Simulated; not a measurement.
**Run report: CH$_{5}$B, geometry relaxation**

CH$_{5}$B, computed with RKS PBE-D4/def2-SVP.

The input holds or restrains some coordinates. It belongs to a series of runs on one base structure; here: pulled along the bonds that form and break, towards end B.

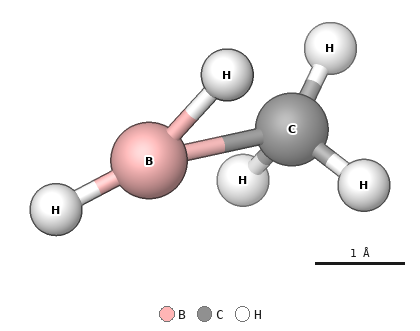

Fig. 1: The starting structure (ball-and-stick view, seen at a tilt). Bond lengths as drawn: B–C 1.80 Å, B–H 1.19 to 1.39 Å and C–H 1.11 Å.

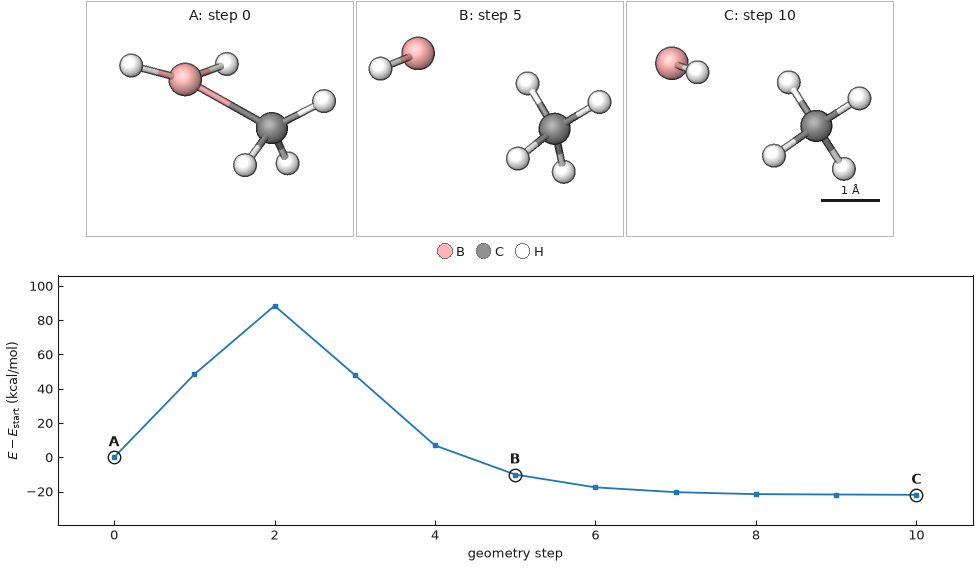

Fig. 2: Frames of the restrained relaxation (ball-and-stick view, seen at a tilt) above the curves, on which the letters mark them (the first geometry is step 0 here and step 1 in the log).

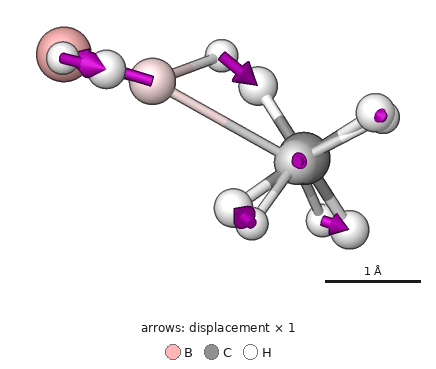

Fig. 3: Start (faint) and end (solid) with the displacements as pink arrows, at true length (ball-and-stick view, seen at a tilt). The two geometries are laid on each other by the best rigid fit. After 10 geometry steps the energy has fallen by 21.9 kcal/mol. Largest force component: 6.4 eV/Å at the start, 0.14 eV/Å at the end. The largest move after the best rigid fit is that of B1, 0.98 Å. Largest moves by element: B 0.98 Å, H 0.63 Å, C 0.17 Å. Among the contacts that change: B1–C2 1.800 → 2.806 Å, B1–H6 1.390 → 2.387 Å, C2–H6 1.532 → 1.109 Å, B1–H7 1.190 → 1.262 Å. New bonds form: C2–H6 (1.53 → 1.11 Å). Bonds break: B1–C2 (1.80 → 2.81 Å). (Atoms are counted from 1 in the order of the input.)

These pictures come from the run below.

Input file
```yaml
crystal:
  periodic: [false, false, false]
  atoms:
    - { symbol: B, position_ang: [0.0, 0.0, 0.0] }
    - { symbol: C, position_ang: [1.0599, 0.0, 1.4549] }
    - { symbol: H, position_ang: [0.0603, -0.3092, 1.8254] }
    - { symbol: H, position_ang: [1.8275, -0.7111, 1.8254] }
    - { symbol: H, position_ang: [1.2919, 1.0203, 1.8254] }
    - { symbol: H, position_ang: [1.3894, 0.0, -0.0408] }
    - { symbol: H, position_ang: [-1.0305, 0.0, -0.595] }
basis:
  gaussian: { orbitals: def2-SVP }
hamiltonian:
  xc: pbe
  dispersion: d4
relax:
  f_tol: 0.15
  max_steps: 25
  restrain:
    - { distance: [1, 5], at: 1.11, k: 30.0 }
    - { distance: [0, 1], at: 2.8, k: 30.0 }
    - { distance: [0, 5], at: 2.39, k: 30.0 }
```

Command:
```bash
dft run input.yaml --threads 1 --pin off --max-ram 2048MiB --backend cpu --events-out ev --progress --plain --runs-dir out
```

Output
```
The last accepted step is kept in [file] (removed where the run ends without a failure and the disk answers)
Engine: dft, aarch64-unknown-linux-gnu
Functional definition: PBE
  parameter kappa = 0.804
  parameter beta = 0.06672455060314922
  exchange = pbe_x(kappa = kappa, mu = beta*pi^2/3)
  correlation = pbe_c(beta = beta)
602 factors; their error is unknown
mean field evaluation 1: about -1778.5061 eV, gradient 4.9e1 eV
mean field evaluation 2: about -1761.5245 eV, gradient 7.9e1 eV
mean field evaluation 4: about -1784.4799 eV, gradient 9.7e0 eV
mean field evaluation 8: about -1784.8167 eV, gradient 1.7e-1 eV
mean field evaluation 16: about -1784.8168 eV, gradient 1.1e-5 eV
mean field -1784.81682360 eV, -65.5908084752 hartree, gradient 1.1e-5 eV, S^2 0.000000; 1 other end points of the search recorded, 0 dependent functions left out
the calculation of the forces begins
reference -1784.81685310 eV, -65.5908095591 hartree; 8, 8 occupied and 45, 45 virtual orbitals, 602 factors
relax step   1: F+E_penalty+E_count = -1784.87971570 eV  Δ(F+E_penalty+E_count) = +0.000e0 eV  max|allowed force component| = 6.383e0 eV/Å  E_restraint = 32.66476053 eV  max|allowed force component, restraints' pulls added| = 4.127e1 eV/Å  Δτ_max = 0.0000 Å  (38 SCF iters, accepted)
  distance C 1 - H 5 = 1.5316 Å
  distance B 0 - C 1 = 1.8000 Å
  distance B 0 - H 5 = 1.3900 Å
these checks for a lower state are left out or cut short: starts, cluster_reference, orbital_swaps, neighbouring_geometries, increment
602 factors; their error is unknown
mean field -1782.70119562 eV, -65.5130605807 hartree, gradient 2.2e-5 eV, S^2 0.000000; 0 other end points of the search recorded, 0 dependent functions left out
[... from here on the field's lines of each further geometry are left out, up to the last ...]
relax step   2: F+E_penalty+E_count = -1782.78090123 eV  Δ(F+E_penalty+E_count) = +2.099e0 eV  max|allowed force component| = 1.098e1 eV/Å  E_restraint = 18.53796579 eV  max|allowed force component, restraints' pulls added| = 2.440e1 eV/Å  Δτ_max = 0.1948 Å  (37 SCF iters, accepted)
relax step   3: F+E_penalty+E_count = -1781.04450172 eV  Δ(F+E_penalty+E_count) = +1.736e0 eV  max|allowed force component| = 1.183e1 eV/Å  E_restraint = 7.44610784 eV  max|allowed force component, restraints' pulls added| = 1.574e1 eV/Å  Δτ_max = 0.1947 Å  (51 SCF iters, accepted)
relax step   4: F+E_penalty+E_count = -1782.79533308 eV  Δ(F+E_penalty+E_count) = -1.751e0 eV  max|allowed force component| = 1.056e1 eV/Å  E_restraint = 1.38351730 eV  max|allowed force component, restraints' pulls added| = 1.056e1 eV/Å  Δτ_max = 0.1948 Å  (36 SCF iters, accepted)
relax step   5: F+E_penalty+E_count = -1784.57998089 eV  Δ(F+E_penalty+E_count) = -1.785e0 eV  max|allowed force component| = 2.521e0 eV/Å  E_restraint = 0.36068013 eV  max|allowed force component, restraints' pulls added| = 5.243e0 eV/Å  Δτ_max = 0.1943 Å  (27 SCF iters, accepted)
relax step   6: F+E_penalty+E_count = -1785.31616841 eV  Δ(F+E_penalty+E_count) = -7.362e-1 eV  max|allowed force component| = 1.161e0 eV/Å  E_restraint = 0.02264161 eV  max|allowed force component, restraints' pulls added| = 1.582e0 eV/Å  Δτ_max = 0.1944 Å  (31 SCF iters, accepted)
relax step   7: F+E_penalty+E_count = -1785.64054579 eV  Δ(F+E_penalty+E_count) = -3.244e-1 eV  max|allowed force component| = 6.310e-1 eV/Å  E_restraint = 0.02249503 eV  max|allowed force component, restraints' pulls added| = 9.248e-1 eV/Å  Δτ_max = 0.2000 Å  (31 SCF iters, accepted)
relax step   8: F+E_penalty+E_count = -1785.76267311 eV  Δ(F+E_penalty+E_count) = -1.221e-1 eV  max|allowed force component| = 5.527e-1 eV/Å  E_restraint = 0.02204296 eV  max|allowed force component, restraints' pulls added| = 9.398e-1 eV/Å  Δτ_max = 0.1987 Å  (28 SCF iters, accepted)
relax step   9: F+E_penalty+E_count = -1785.81232201 eV  Δ(F+E_penalty+E_count) = -4.965e-2 eV  max|allowed force component| = 1.793e-1 eV/Å  E_restraint = 0.00673342 eV  max|allowed force component, restraints' pulls added| = 4.872e-1 eV/Å  Δτ_max = 0.2000 Å  (27 SCF iters, accepted)
relax step  10: F+E_penalty+E_count = -1785.82137736 eV  Δ(F+E_penalty+E_count) = -9.055e-3 eV  max|allowed force component| = 1.842e-1 eV/Å  E_restraint = 0.00167177 eV  max|allowed force component, restraints' pulls added| = 1.816e-1 eV/Å  Δτ_max = 0.1369 Å  (26 SCF iters, accepted)
the calculation of the forces begins
reference -1785.76252227 eV, -65.6255622600 hartree; 8, 8 occupied and 45, 45 virtual orbitals, 602 factors
relax step  11: F+E_penalty+E_count = -1785.82961592 eV  Δ(F+E_penalty+E_count) = -8.239e-3 eV  max|allowed force component| = 1.382e-1 eV/Å  E_restraint = 0.00067670 eV  max|allowed force component, restraints' pulls added| = 5.735e-2 eV/Å  Δτ_max = 0.1611 Å  (31 SCF iters, accepted)
  distance C 1 - H 5 = 1.1094 Å
  distance B 0 - C 1 = 2.8058 Å
  distance B 0 - H 5 = 2.3866 Å
602 factors; their error is unknown
mean field -1785.76249125 eV, -65.6255611202 hartree, gradient 1.4e-5 eV, S^2 0.000000; 1 other end points of the search recorded, 0 dependent functions left out
the calculation of the forces begins
reference -1785.76252227 eV, -65.6255622600 hartree; 8, 8 occupied and 45, 45 virtual orbitals, 602 factors
Total energy: -1785.82964693 eV, -65.6280290460 hartree
Atom 0 at    -0.360999    -0.260980    -0.860006 Å, force     0.035125    -0.049989    -0.088436 eV/Å
Atom 1 at     1.219965    -0.014665     1.444810 Å, force     0.063018     0.067413     0.138192 eV/Å
Atom 2 at     0.227624    -0.507041     1.464426 Å, force    -0.015258    -0.023100    -0.012789 eV/Å
Atom 3 at     1.911176    -0.607911     2.071168 Å, force     0.049580    -0.013530    -0.004705 eV/Å
Atom 4 at     1.116954     1.008653     1.850454 Å, force    -0.008817    -0.002348     0.021233 eV/Å
Atom 5 at     1.634688     0.027400     0.416670 Å, force    -0.083341    -0.035793    -0.064630 eV/Å
Atom 6 at    -1.150906     0.354544    -0.092223 Å, force    -0.040308     0.057347     0.011135 eV/Å
Dipole moment:    -0.059558     0.157064     0.339843 e Å
```

Trajectory as extended XYZ (Å, eV, eV/Å), 11 frames, from step=1 to step=11
```
7
Properties=species:S:1:pos:R:3:forces:R:3 step=1 energy=-1784.87972
B     0.0000    0.0000    0.0000    6.3834   0.1423  -0.0425
C     1.0599    0.0000    1.4549   -3.9085   0.6204   2.1502
H     0.0603   -0.3092    1.8254    0.5209  -0.1017   2.0879
H     1.8275   -0.7111    1.8254    0.1013  -0.1225  -1.2643
H     1.2919    1.0203    1.8254   -0.4052  -0.0636   0.0657
H     1.3894    0.0000   -0.0408   -2.2675  -0.6121  -3.3940
H    -1.0305    0.0000   -0.5950   -0.4244   0.1372   0.3970
7
Properties=species:S:1:pos:R:3:forces:R:3 step=2 energy=-1782.78090
B    -0.1629    0.0010   -0.1068   10.9834  -0.1777   3.2146
C     1.1182    0.0040    1.4958   -4.4599   0.8029   0.3691
H     0.0765   -0.3074    1.8399    1.1010   0.1233   0.8469
H     1.8408   -0.7197    1.8212    0.8969  -0.8771  -0.5796
H     1.2938    1.0264    1.8311   -0.0355   0.3858   0.2600
H     1.5069   -0.0056    0.0298   -3.2091  -0.4313  -1.8356
H    -1.0748    0.0013   -0.6157   -5.2768   0.1742  -2.2755
7
Properties=species:S:1:pos:R:3:forces:R:3 step=3 energy=-1781.04450
B    -0.3127   -0.0033   -0.2311   10.2626   0.2017   0.0007
C     1.2082    0.0124    1.5237    0.0161   0.2675  -3.2402
H     0.1037   -0.3018    1.8344    1.3054   0.1630  -1.1510
H     1.8636   -0.7379    1.8215    1.6604  -1.7042   2.1035
H     1.3005    1.0361    1.8363    0.5666   0.9579   0.7199
H     1.6126   -0.0093    0.1738   -1.9823   0.2492   4.5289
H    -1.1774    0.0038   -0.6632  -11.8288  -0.1351  -2.9618
7
Properties=species:S:1:pos:R:3:forces:R:3 step=4 energy=-1782.79533
B    -0.4029    0.0009   -0.3927    9.5302   0.2722   0.4152
C     1.3255    0.0138    1.5097   -2.9943   0.8610  -2.9209
H     0.1278   -0.2981    1.8036    2.6293   0.4119  -1.4012
H     1.8904   -0.7635    1.8644    2.1428  -2.0194   2.5316
H     1.3130    1.0477    1.8460    0.8484   0.4537   0.7243
H     1.6865   -0.0006    0.3538   -1.5973   0.2002   2.6776
H    -1.3418   -0.0003   -0.6894  -10.5589  -0.1794  -2.0265
7
Properties=species:S:1:pos:R:3:forces:R:3 step=5 energy=-1784.57998
B    -0.3851    0.0072   -0.5087    1.9564   0.1558  -1.3981
C     1.3409    0.0233    1.5272   -1.8203  -0.8141  -1.4703
H     0.1896   -0.2883    1.7831    2.0672   0.2922  -1.2695
H     1.9260   -0.7946    1.9106    0.8604  -0.2544   1.6745
H     1.3280    1.0552    1.8630    0.8857   0.5119   0.8038
H     1.7328    0.0010    0.4400   -1.4288   0.2168   1.3218
H    -1.5337   -0.0039   -0.7200   -2.5206  -0.1082   0.3379
7
Properties=species:S:1:pos:R:3:forces:R:3 step=6 energy=-1785.31617
B    -0.3773    0.0157   -0.7028    0.3925   0.0619  -0.9984
C     1.3361    0.0194    1.5489   -0.8729  -0.6668  -0.5522
H     0.2473   -0.2852    1.7356    0.8059   0.0200  -0.7766
H     1.9409   -0.7981    1.9623    0.3641   0.3026   1.1615
H     1.3539    1.0592    1.8908    0.7496   0.1540   0.6616
H     1.7153   -0.0004    0.5029   -0.8903   0.1770   0.0078
H    -1.6177   -0.0105   -0.6424   -0.5489  -0.0487   0.4963
7
Properties=species:S:1:pos:R:3:forces:R:3 step=7 energy=-1785.64055
B    -0.3441   -0.0721   -0.7845   -0.2623  -0.0320  -0.6310
C     1.3074    0.0100    1.5163   -0.1009  -0.2369  -0.1133
H     0.2459   -0.3375    1.6048    0.2456  -0.0397  -0.3037
H     1.9391   -0.7328    2.0391   -0.0082   0.2511   0.4992
H     1.3211    1.0411    1.9100    0.3407  -0.0410   0.2704
H     1.7046    0.0061    0.4816   -0.4421   0.1047  -0.0367
H    -1.5754    0.0851   -0.4719    0.2272  -0.0061   0.3150
7
Properties=species:S:1:pos:R:3:forces:R:3 step=8 energy=-1785.76267
B    -0.3284   -0.1279   -0.8493   -0.5341   0.0515  -0.1774
C     1.2759    0.0068    1.4830    0.3847  -0.1008   0.0661
H     0.2302   -0.3626    1.5125   -0.0376  -0.0321  -0.0579
H     1.9061   -0.6869    2.0815   -0.1465   0.0886   0.0090
H     1.3027    1.0218    1.9218    0.0232   0.0096  -0.0199
H     1.6930    0.0148    0.4498   -0.2424   0.0711   0.1815
H    -1.4810    0.1340   -0.3040    0.5527  -0.0880  -0.0013
7
Properties=species:S:1:pos:R:3:forces:R:3 step=9 energy=-1785.81232
B    -0.3220   -0.1460   -0.8728   -0.1698   0.0012  -0.1177
C     1.2531    0.0068    1.4616    0.1293  -0.0619   0.0974
H     0.2067   -0.3619    1.4589   -0.0257  -0.0198   0.0104
H     1.8624   -0.6869    2.0769   -0.0604   0.0676  -0.0241
H     1.2615    1.0243    1.8957    0.0312  -0.0083  -0.0056
H     1.6782    0.0213    0.4361   -0.0839   0.0421   0.0368
H    -1.3413    0.1424   -0.1612    0.1793  -0.0210   0.0029
7
Properties=species:S:1:pos:R:3:forces:R:3 step=10 energy=-1785.82138
B    -0.3282   -0.1613   -0.8820   -0.1204   0.0139  -0.0442
C     1.2337   -0.0091    1.4494    0.0849   0.0003   0.1842
H     0.2159   -0.4516    1.4693    0.0297   0.0266  -0.0224
H     1.8873   -0.6321    2.0911    0.0042   0.0224  -0.0190
H     1.1827    1.0235    1.8450   -0.0121  -0.0366  -0.0081
H     1.6632   -0.0025    0.4264   -0.1043  -0.0055  -0.0352
H    -1.2562    0.2331   -0.1041    0.1180  -0.0211  -0.0553
7
Properties=species:S:1:pos:R:3:forces:R:3 step=11 energy=-1785.82962
B    -0.3610   -0.2610   -0.8600    0.0351  -0.0500  -0.0884
C     1.2200   -0.0147    1.4448    0.0630   0.0674   0.1382
H     0.2276   -0.5070    1.4644   -0.0153  -0.0231  -0.0128
H     1.9112   -0.6079    2.0712    0.0496  -0.0135  -0.0047
H     1.1170    1.0087    1.8505   -0.0088  -0.0023   0.0212
H     1.6347    0.0274    0.4167   -0.0833  -0.0358  -0.0646
H    -1.1509    0.3545   -0.0922   -0.0403   0.0573   0.0111
```

Results in brief

- outcome: converged under the restraints of the input
- total energy: −1785.8296 eV
- mean-field energy: −1785.7625 eV
- largest force (length of the vector) at the end, held atoms and coordinates included: 0.166 eV/Å
- hardware: 1 thread of Arm Neoverse N1, 24 GiB of memory available, shared host
- wall time: 20 s
- peak memory: 0.1 GiB
